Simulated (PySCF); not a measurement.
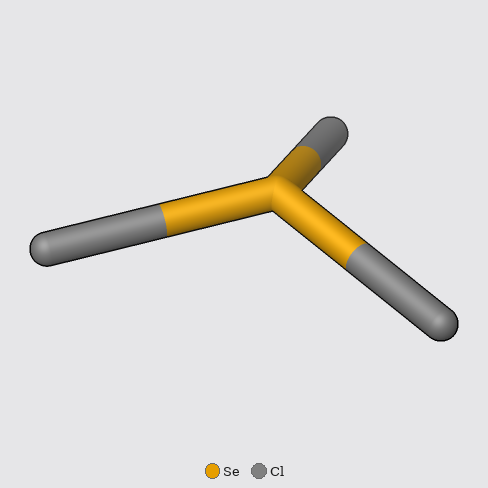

A stick model of a molecule. Every bond is drawn as one stick, whatever its order.

Charge 0, doublet. Computed geometry: B3LYP/def2-SVP optimisation.

What does the picture show?

It has 4 atoms: 1 selenium and 3 chlorine (SeCl3). This geometry has C3v symmetry. It is an open-shell species.

Time and hardware: the calculation behind this (4 atoms in its input) needed 60 s (wall time) on 4 threads (processor not recorded).
